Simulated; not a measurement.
## Slab bands of arsenene, single

Aim: the slab bands of arsenene, single, with their weight on the outer layers.

Main program and level: unnamed code; plane-wave DFT, PBE-D3(BJ), built-in PAW, in the first sound run; inputs show where later runs differ.

**1. The structure**

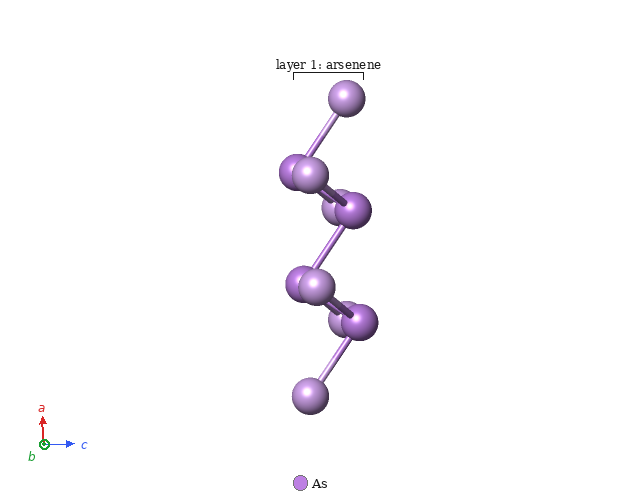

The starting structure, seen from the side, with the c axis across the page (arsenic purple). 2×1×1 cells are drawn. Some periodic images of atoms are drawn too.

The cell holds 2 atoms: 2 As. Cell: a = 3.610 Å, b = 3.610 Å, c = 19.400 Å, α = 90.0°, β = 90.0°, γ = 120.0°. Vacuum lies along c.

Coordinates:

```cif
data_structure
_symmetry_space_group_name_H-M 'P 1'
_symmetry_Int_Tables_number 1
_cell_length_a 3.6100
_cell_length_b 3.6100
_cell_length_c 19.4000
_cell_angle_alpha 90.000
_cell_angle_beta 90.000
_cell_angle_gamma 120.000
_cell_volume 218.95
loop_
_atom_site_label
_atom_site_type_symbol
_atom_site_fract_x
_atom_site_fract_y
_atom_site_fract_z
_atom_site_occupancy
As1 As 0.66667 0.33333 0.46392 1
As2 As 0.33333 0.66667 0.53608 1
```

**2. Relaxing the slab**

The structure is relaxed first, because levels and dipoles at a surface follow the positions of the outer atoms.

The input, input.yaml:

```yaml
crystal:
  lattice:
    - [3.61, 0.0, 0.0]
    - [-1.805, 3.1263517077, 0.0]
    - [0.0, 0.0, 19.4]
  atoms:
    - { symbol: As, position: [0.6666666667, 0.3333333333, 0.4639175258] }
    - { symbol: As, position: [0.3333333333, 0.6666666667, 0.5360824742] }
kpoints:
  mp_grid: { grid: [12, 12, 1] }
hamiltonian:
  xc: pbe
  dispersion: d3bj
scf:
  occupations: { method: fermi_dirac, width: 0.1 }
  convergence: { dr2_threshold: 1.0e-08 }
efield:
  axis: 3
  dipole_correction: true
  ramp_position: 0.97
  ramp_width: 0.06
relax:
  f_tol: 0.01
  max_steps: 60
output:
  write_potential: true
  write_density: true
  volumetric_format: npy
```

Started as:

```
> dft run input.yaml --threads 2 --pin off --max-ram 3072MiB --backend cpu --events-out ev --progress --plain --runs-dir out
```

Numbers of over 12 decimals in the logs are rounded to 6 here.

The log of the run:

```text
Engine: dft, x86_64-unknown-linux-gnu
Pseudopotentials: kind: paw
Pseudopotential: As, paw, valence charge 15, recommended cutoff 420 eV (normal), As.paw
Functional definition: PBE
  parameter kappa = 0.804
  parameter beta = 0.066725
  exchange = pbe_x(kappa = kappa, mu = beta*pi^2/3)
  correlation = pbe_c(beta = beta)
Crystal: 2 atoms, lattice volume = 218.951 Å³
Basis set: ecut = 420 eV, 4193 PW (Γ), exchange–correlation on 50×50×270 points (8 copies of the dense FFT grid, shifted against one another)
Bands: 19, of which v1, the nominal top of the filled ones, is band 15 counted from 1 (14 counted from 0)
Symmetry: 6 space group operations
k-points: 19 of 144 (time reversal used)
Non-local potential: As, projectors of the file, l = 0: 2, l = 1: 2, l = 2: 3, l = 3: 1
PAW form: soft (Blöchl's): semilocal exchange-correlation on the pseudo side does not see the compensation charge
PAW one-centre angular grid: As, 590 points (default); XC on 64 Gauss nodes
Initial density: superposition of atomic densities (neutral atoms: chi_scale 0, normalization atom), corrected by the library's trained network
Initial wavefunctions: pseudopotential atomic-orbital guess
Functional: x = pbe(κ = 0.804, μ = 0.219515), c = pbe(β = 0.066725)
SCF iter   1: F=—  HF=-9712.682242 eV  |F-HF|=—  |Δ(HF+E_count)|=         —  Δρ=7.89e-4  dr2=1.68e-3  ethr=1.77e-3  p=0.000 e·Å  D=9.90e-14 V/Å  ΔV_dip=-0.00 eV  dr2_dipole=3.79e-10  V_vac-E_F(+/−)=4.53/4.53 eV  ⟨swp⟩=6.2  Hψ=1899  notcnv=0
efield: sawtooth ramp at fractional position 0.9700 (set: `efield.ramp_position`, or a place that a band, a saddle search or an elastic batch's reference lends), width 0.0600; the density the first Hamiltonian is built on has a dipole p = 0.000 e·Å; the dipole correction subtracts the counter field D = 9.90e-14 V/Å, which shifts the + side's vacuum level by -0.00 eV against the − side's; the planar-averaged density in the ramp window peaks in size at 3.1e-6 e/Å³
preconditioner: auto → none  [insulator: Δε(μ)=1.598 eV  Ē_g=9.374 eV  σ=0.100 eV  W_gap=1.00  n_scr=12 (ndim 8)  ℏωp=7.9 eV  f_vac=0.731  D(μ)=0.00/eV (n_scr^D=0)  ε∞_Penn≈1.7]
SCF iter   2: F=—  HF=-9712.682869 eV  |F-HF|=—  |Δ(HF+E_count)|=   6.28e-4  Δρ=3.92e-4  dr2=3.36e-4  ethr=5.61e-6  p=0.000 e·Å  D=1.25e-5 V/Å  ΔV_dip=-0.00 eV  dr2_dipole=1.09e-8  V_vac-E_F(+/−)=4.57/4.57 eV  ⟨swp⟩=2.1  Hψ=837  notcnv=0
SCF iter   3: F=—  HF=-9712.683140 eV  |F-HF|=—  |Δ(HF+E_count)|=   2.71e-4  Δρ=1.20e-4  dr2=3.17e-5  ethr=1.12e-6  p=-0.000 e·Å  D=-1.18e-4 V/Å  ΔV_dip=0.00 eV  dr2_dipole=6.43e-7  V_vac-E_F(+/−)=4.58/4.57 eV  ⟨swp⟩=2.0  Hψ=690  notcnv=0
SCF iter   4: F=—  HF=-9712.683120 eV  |F-HF|=—  |Δ(HF+E_count)|=   2.01e-5  Δρ=6.01e-5  dr2=2.06e-5  ethr=1.06e-7  p=0.000 e·Å  D=2.89e-4 V/Å  ΔV_dip=-0.01 eV  dr2_dipole=3.44e-6  V_vac-E_F(+/−)=4.57/4.58 eV  ⟨swp⟩=2.0  Hψ=646  notcnv=0
SCF iter   5: F=—  HF=-9712.683137 eV  |F-HF|=—  |Δ(HF+E_count)|=   1.72e-5  Δρ=8.14e-5  dr2=1.17e-4  ethr=6.88e-8  p=-0.001 e·Å  D=-7.56e-4 V/Å  ΔV_dip=0.01 eV  dr2_dipole=2.34e-5  V_vac-E_F(+/−)=4.58/4.57 eV  ⟨swp⟩=3.0  Hψ=650  notcnv=0  recentre
SCF iter   6: F=—  HF=-9712.683124 eV  |F-HF|=—  |Δ(HF+E_count)|=   1.35e-5  Δρ=6.88e-6  dr2=7.95e-8  ethr=6.88e-8  p=0.000 e·Å  D=2.76e-6 V/Å  ΔV_dip=-0.00 eV  dr2_dipole=4.50e-10  V_vac-E_F(+/−)=4.58/4.58 eV  ⟨swp⟩=2.0  Hψ=418  notcnv=0
SCF iter   7: F=—  HF=-9712.683134 eV  |F-HF|=—  |Δ(HF+E_count)|=   1.03e-5  Δρ=2.60e-6  dr2=1.07e-8  ethr=2.65e-10  p=-0.000 e·Å  D=-1.35e-7 V/Å  ΔV_dip=0.00 eV  dr2_dipole=1.61e-11  V_vac-E_F(+/−)=4.58/4.58 eV  ⟨swp⟩=2.1  Hψ=650  notcnv=0
SCF iter   8: F=-9712.683134 eV  HF=-9712.683134 eV  |F-HF|=1.54e-9  |Δ(HF+E_count)|=   1.45e-9  Δρ=7.09e-7  dr2=1.77e-9  ethr=3.33e-11  p=0.000 e·Å  D=8.43e-7 V/Å  ΔV_dip=-0.00 eV  dr2_dipole=2.02e-14  V_vac-E_F(+/−)=4.58/4.58 eV  ⟨swp⟩=7.9  Hψ=2012  notcnv=0
SCF 1 converged in 8 iterations: F = -9712.683134 eV  dr2 = 1.77e-9
  greatest PAW one-centre occupation: 0.999 electrons in one spin orbital (limit 2), on the As atom at site 1 (counted from 0), in its partial waves of l = 2
relax step   1: F+E_penalty+E_count = -9712.68313412 eV  Δ(F+E_penalty+E_count) = +0.000e0 eV  max|allowed force component| = 1.564e-1 eV/Å  Δτ_max = 0.0000 Å  (8 SCF iters, accepted)
Initial density: handed on by an earlier stage of this run
Initial wavefunctions: those handed on with the density
iter 1 solved again at ethr=3.10e-6 eV; its pass at ethr=3.10e-3 eV (dr2=9.30e-4 eV) is discarded
SCF iter   1: F=—  HF=-9712.683498 eV  |F-HF|=—  |Δ(HF+E_count)|=         —  Δρ=5.58e-4  dr2=9.13e-4  ethr=3.10e-6  p=0.000 e·Å  D=8.43e-7 V/Å  ΔV_dip=-0.00 eV  dr2_dipole=4.90e-14  V_vac-E_F(+/−)=4.60/4.60 eV  ⟨swp⟩=2.0  Hψ=1309  notcnv=0
efield: sawtooth ramp at fractional position 0.9700 (set: `efield.ramp_position`, or a place that a band, a saddle search or an elastic batch's reference lends), width 0.0600; the density the first Hamiltonian is built on has a dipole p = 0.000 e·Å; the dipole correction subtracts the counter field D = 8.43e-7 V/Å, which shifts the + side's vacuum level by -0.00 eV against the − side's; the planar-averaged density in the ramp window peaks in size at 9.3e-8 e/Å³
preconditioner: auto → none  [insulator: Δε(μ)=1.698 eV  Ē_g=9.462 eV  σ=0.100 eV  W_gap=1.00  n_scr=12 (ndim 8)  ℏωp=7.9 eV  f_vac=0.732  D(μ)=0.00/eV (n_scr^D=0)  ε∞_Penn≈1.7]
SCF iter   2: F=—  HF=-9712.683189 eV  |F-HF|=—  |Δ(HF+E_count)|=   3.09e-4  Δρ=2.40e-4  dr2=5.74e-5  ethr=3.04e-6  p=0.000 e·Å  D=9.85e-7 V/Å  ΔV_dip=-0.00 eV  dr2_dipole=2.87e-11  V_vac-E_F(+/−)=4.63/4.63 eV  ⟨swp⟩=2.0  Hψ=440  notcnv=0
SCF iter   3: F=—  HF=-9712.683190 eV  |F-HF|=—  |Δ(HF+E_count)|=   1.11e-6  Δρ=9.09e-5  dr2=6.64e-6  ethr=1.91e-7  p=-0.000 e·Å  D=-3.06e-6 V/Å  ΔV_dip=0.00 eV  dr2_dipole=3.74e-10  V_vac-E_F(+/−)=4.63/4.63 eV  ⟨swp⟩=2.0  Hψ=442  notcnv=0
SCF iter   4: F=—  HF=-9712.683202 eV  |F-HF|=—  |Δ(HF+E_count)|=   1.20e-5  Δρ=1.26e-5  dr2=2.14e-7  ethr=2.21e-8  p=0.000 e·Å  D=1.96e-5 V/Å  ΔV_dip=-0.00 eV  dr2_dipole=1.51e-8  V_vac-E_F(+/−)=4.63/4.63 eV  ⟨swp⟩=2.0  Hψ=438  notcnv=0
SCF iter   5: F=—  HF=-9712.683202 eV  |F-HF|=—  |Δ(HF+E_count)|=   3.00e-7  Δρ=1.01e-5  dr2=1.88e-6  ethr=7.15e-10  p=-0.000 e·Å  D=-9.85e-5 V/Å  ΔV_dip=0.00 eV  dr2_dipole=3.78e-7  V_vac-E_F(+/−)=4.63/4.63 eV  ⟨swp⟩=2.0  Hψ=636  notcnv=0
SCF iter   6: F=—  HF=-9712.683202 eV  |F-HF|=—  |Δ(HF+E_count)|=   2.54e-7  Δρ=2.50e-6  dr2=9.33e-8  ethr=7.15e-10  p=0.000 e·Å  D=2.17e-5 V/Å  ΔV_dip=-0.00 eV  dr2_dipole=1.82e-8  V_vac-E_F(+/−)=4.63/4.63 eV  ⟨swp⟩=2.4  Hψ=488  notcnv=0
SCF iter   7: F=-9712.683202 eV  HF=-9712.683202 eV  |F-HF|=1.07e-9  |Δ(HF+E_count)|=   1.51e-8  Δρ=4.67e-7  dr2=1.17e-9  ethr=3.33e-11  p=0.000 e·Å  D=2.15e-6 V/Å  ΔV_dip=-0.00 eV  dr2_dipole=1.97e-10  V_vac-E_F(+/−)=4.63/4.63 eV  ⟨swp⟩=7.1  Hψ=2115  notcnv=0
SCF 2 converged in 7 iterations: F = -9712.683202 eV  dr2 = 1.17e-9
  greatest PAW one-centre occupation: 0.999 electrons in one spin orbital (limit 2), on the As atom at site 0 (counted from 0), in its partial waves of l = 2
relax step   2: F+E_penalty+E_count = -9712.68320203 eV  Δ(F+E_penalty+E_count) = -6.790e-5 eV  max|allowed force component| = 1.521e-1 eV/Å  Δτ_max = 0.0122 Å  (7 SCF iters, accepted)
SCF iter   1: F=—  HF=-9712.684173 eV  |F-HF|=—  |Δ(HF+E_count)|=         —  Δρ=2.71e-4  dr2=2.14e-4  ethr=7.11e-6  p=0.000 e·Å  D=2.15e-6 V/Å  ΔV_dip=-0.00 eV  dr2_dipole=2.00e-10  V_vac-E_F(+/−)=4.62/4.62 eV  ⟨swp⟩=2.0  Hψ=836  notcnv=0
efield: sawtooth ramp at fractional position 0.9700 (set: `efield.ramp_position`, or a place that a band, a saddle search or an elastic batch's reference lends), width 0.0600; the density the first Hamiltonian is built on has a dipole p = 0.000 e·Å; the dipole correction subtracts the counter field D = 2.15e-6 V/Å, which shifts the + side's vacuum level by -0.00 eV against the − side's; the planar-averaged density in the ramp window peaks in size at 1.4e-7 e/Å³
preconditioner: auto → none  [insulator: Δε(μ)=1.660 eV  Ē_g=9.439 eV  σ=0.100 eV  W_gap=1.00  n_scr=12 (ndim 8)  ℏωp=7.9 eV  f_vac=0.731  D(μ)=0.00/eV (n_scr^D=0)  ε∞_Penn≈1.7]
SCF iter   2: F=—  HF=-9712.684100 eV  |F-HF|=—  |Δ(HF+E_count)|=   7.28e-5  Δρ=1.16e-4  dr2=1.37e-5  ethr=7.15e-7  p=-0.000 e·Å  D=-6.94e-6 V/Å  ΔV_dip=0.00 eV  dr2_dipole=1.89e-9  V_vac-E_F(+/−)=4.61/4.61 eV  ⟨swp⟩=2.2  Hψ=611  notcnv=0
SCF iter   3: F=—  HF=-9712.684100 eV  |F-HF|=—  |Δ(HF+E_count)|=   3.51e-7  Δρ=4.41e-5  dr2=1.71e-6  ethr=4.58e-8  p=0.000 e·Å  D=2.59e-5 V/Å  ΔV_dip=-0.00 eV  dr2_dipole=2.69e-8  V_vac-E_F(+/−)=4.61/4.61 eV  ⟨swp⟩=2.0  Hψ=444  notcnv=0
SCF iter   4: F=—  HF=-9712.684111 eV  |F-HF|=—  |Δ(HF+E_count)|=   1.08e-5  Δρ=1.73e-5  dr2=4.83e-6  ethr=5.70e-9  p=-0.000 e·Å  D=-1.55e-4 V/Å  ΔV_dip=0.00 eV  dr2_dipole=9.61e-7  V_vac-E_F(+/−)=4.61/4.61 eV  ⟨swp⟩=3.0  Hψ=648  notcnv=0  recentre
SCF iter   5: F=—  HF=-9712.684110 eV  |F-HF|=—  |Δ(HF+E_count)|=   6.33e-7  Δρ=8.50e-6  dr2=4.18e-7  ethr=5.70e-9  p=0.000 e·Å  D=4.35e-5 V/Å  ΔV_dip=-0.00 eV  dr2_dipole=7.48e-8  V_vac-E_F(+/−)=4.61/4.61 eV  ⟨swp⟩=2.0  Hψ=409  notcnv=0
SCF iter   6: F=-9712.684110 eV  HF=-9712.684110 eV  |F-HF|=1.26e-10  |Δ(HF+E_count)|=   3.52e-8  Δρ=1.91e-6  dr2=4.09e-9  ethr=3.33e-11  p=-0.000 e·Å  D=-7.22e-7 V/Å  ΔV_dip=0.00 eV  dr2_dipole=1.69e-11  V_vac-E_F(+/−)=4.61/4.61 eV  ⟨swp⟩=7.7  Hψ=2169  notcnv=0
SCF 3 converged in 6 iterations: F = -9712.684110 eV  dr2 = 4.09e-9
relax step   3: F+E_penalty+E_count = -9712.68411021 eV  Δ(F+E_penalty+E_count) = -9.082e-4 eV  max|allowed force component| = 1.983e-3 eV/Å  Δτ_max = 0.0059 Å  (6 SCF iters, accepted)
NSCF: frozen V_eff on 19 k-points
the band table was solved once a step of the walk had ended and its energy, with any forces and stress, was formed, with the checks that follow a solve (2089 applications of the Hamiltonian). They found nothing against the state; the energy, forces and stress were not computed again (output.eigenvalues in the input reference)
SCF converged after 6 iterations
Free energy (F): -9712.684110 eV
Harris-Foulkes:  -9712.684110 eV  (|F-HF|=1.26e-10)
Internal energy: -9712.684065 eV  (E = F + TS)
E sigma→0 (E₀):  -9712.684088 eV
Entropy (-TS):   -0.000045 eV (-0.023 meV/atom)
Fermi energy:    -1.634499 eV
Dipole field:    D = 0.000005 V/Å  (p = 0.000006 e·Å, saw-weighted, corrected)
Work function:   Φ+ = 4.6082 eV   Φ− = 4.6083 eV
Levels:          The Fermi level and band energies are counted from a zero that moves with the ramp; work functions are not
--- Per-component energies (eV) ---
  E_band       = -825.321716
  E_kinetic    = 203.885269
  E_local      = -20323.970330  (includes V_loc(G=0)·N_el)
  E_nonlocal   = -1341.470198
  E_hartree    = 10163.670302
  E_xc         = -157.584851
  E_vxc        = -157.125757  (∫ρ·V_xc dr)
  E_paw        = -3669.149357  (= ΣΔE_a)
  E_vpaw       = 466.022472  (= ΣTr[D̂ρ^β])
  E_aug_tail   = 0.000013  (compensation charges beyond the density's cutoff)
  E_efield     = 0.000000  (sawtooth field / dipole correction)
  E_vefield    = 0.000000  (∫n·V_field dr)
  E_ewald      = 5412.350099
  E_disp       = -0.415012  (pairwise vdW)
  E_smearing   = -0.000045  (= −TS)
  E_closure    = -0.000000  (closes the sum)
  Σ components = -9712.684110   (vs F -9712.684110, Δ=0.00e0)
--- Forces (eV/Å), atoms counted from 1 ---
  atom   1  As     0.00000000     0.00000000    -0.00198318
  atom   2  As     0.00000000    -0.00000000     0.00198257
  max |Σ_I F_I| component: 6.10e-7 eV/Å
--- Band table (eV; the first three rows and the last of 19) ---
  k-point 0: bands = [... 11 lower, -9.5530, -2.9181, -2.4219, -2.4219, -0.4706, 1.0904, 1.0904, 2.4748]
  k-point 1: bands = [... 11 lower, -9.5422, -3.3050, -2.8750, -2.6261, 0.1517, 0.9792, 1.3005, 2.6046]
  k-point 2: bands = [... 11 lower, -9.5575, -4.6082, -3.0799, -2.7849, -0.1445, 1.6644, 1.7163, 2.9286]
  k-point 18: bands = [... 11 lower, -12.3284, -6.7428, -4.3699, -4.3698, -0.3573, 2.1930, 2.1930, 5.7023]
--- Relaxed structure (3 steps of the walk, 3 accepted, 0 SCFs on fresh bases) ---
  F+E_penalty+E_count = -9712.68411021 eV   max|allowed force component| = 1.983e-3 eV/Å
  atoms:
    - { symbol: As, position: [0.666667, 0.333333, 0.464243] }
    - { symbol: As, position: [0.333333, 0.666667, 0.535757] }
```

It took 22 s on 2 threads of AMD EPYC 7R43, shared host; peak memory 0.44 GiB.

The steps of the relaxation:

```csv
step,energy less that of the first step (eV),largest force component (eV/Å)
1,0.0000,0.1564
2,-0.0001,0.1521
3,-0.0010,0.0020
```

The run keeps the 6 symmetry operations that it works with, so distortions that break them were not tested.

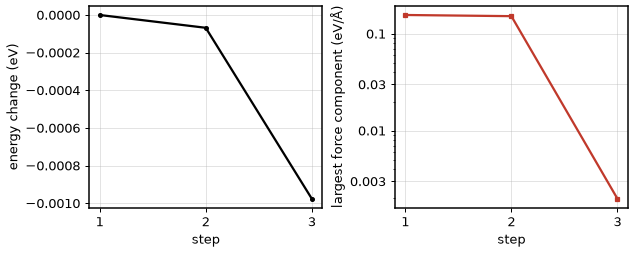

Energy and largest force along the relaxation.

Final coordinates:

```cif
data_structure
_symmetry_space_group_name_H-M 'P 1'
_symmetry_Int_Tables_number 1
_cell_length_a 3.6100
_cell_length_b 3.6100
_cell_length_c 19.4000
_cell_angle_alpha 90.000
_cell_angle_beta 90.000
_cell_angle_gamma 120.000
_cell_volume 218.95
loop_
_atom_site_label
_atom_site_type_symbol
_atom_site_fract_x
_atom_site_fract_y
_atom_site_fract_z
_atom_site_occupancy
As1 As 0.66667 0.33333 0.46424 1
As2 As 0.33333 0.66667 0.53576 1
```

The relaxation took 3 steps and lowered the energy by 9.8e-4 eV; the largest force on the free atoms ends at 0.0020 eV/Å.

The gap is 1.66 eV.

(Continued in part 2 of 3.)

[Logs are printed without paths, hosts, clocks, repeated set-up lines and the standing remarks that a program may print on its own settings, such as how far it seeks lower states.]

[Hosts, paths, dates, database ids (printed as entryN), source tags and the programs' standing remarks are cut or masked in the printed files.]

[Maps of the electrostatic potential energy from the program leave out the sawtooth potential of an applied field or a dipole correction, so their vacuum need not be flat; planar profiles and work functions include it.]
